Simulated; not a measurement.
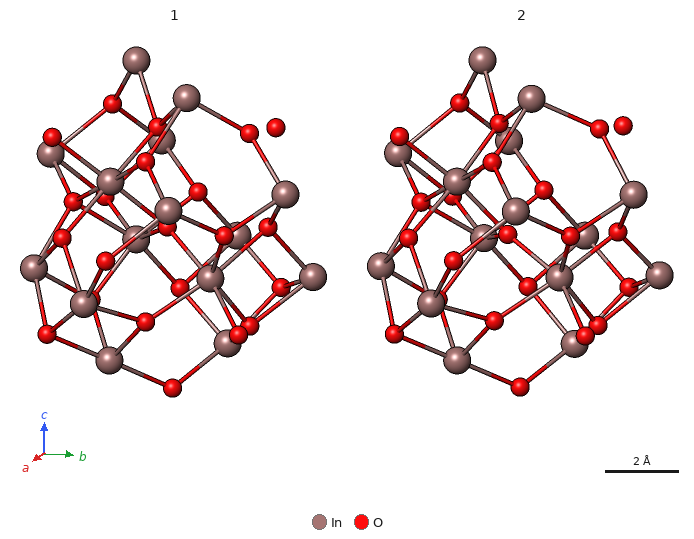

Two geometries of a defect cell of composition In31O48, drawn at one scale. One is the start of a relaxation, the other its converged end. The picture is a ball-and-stick view of the atoms within 5.0 Å of the atom that moves most (axes of the cell of the calculation (origin shifted)), seen slightly off an axis.

All numbers below come from DFT, PBEsol, PAW, plane waves. Set-up: plane-wave cutoff 420 eV; k-point mesh 1 × 1 × 1; mesh shifted by (0.25, 0.25, 0.25); collinear spin; atoms relaxed in a fixed cell; force threshold 0.03 eV/Å; at most 80 steps.

**Which geometry has the lower energy?**

Structure 2 is the relaxed one. The atoms of the start lie slightly off their symmetric places, so part of the fall in energy undoes that. Over 4 geometry steps the energy falls by 1.115 eV per cell of the calculation. Largest force component: 1.3 eV/Å at the start, 0.027 eV/Å at the end. An O atom moves most: 0.28 Å roughly along [1 −1 −1]. By element the largest moves are O 0.28 Å, In 0.09 Å. The cell stays as it was. Near-neighbour distances that change, for instance: In–O 2.274 → 2.128 Å, In–O 2.243 → 2.127 Å, In–O 2.199 → 2.086 Å, In–O 2.226 → 2.144 Å. Among the angles between lasting bonds that change: O–In–O 79.6° → 92.8°, O–In–O 79.4° → 92.1°, O–In–O 166.7° → 156.0°. The program noted that the starting moments weren't kept.

The PBEsol relaxation behind this (79 atoms in its input) took 14 s of wall time on one NVIDIA GB300 GPU, with 8 threads of Arm Neoverse V2. Command: `dft run in.yaml --threads 8 --pin off --max-ram 118750MiB --runs-dir r --events-out ev --progress --plain --backend cuda --devices 0,`. The host was shared, so the time is rough. The program was a development build.
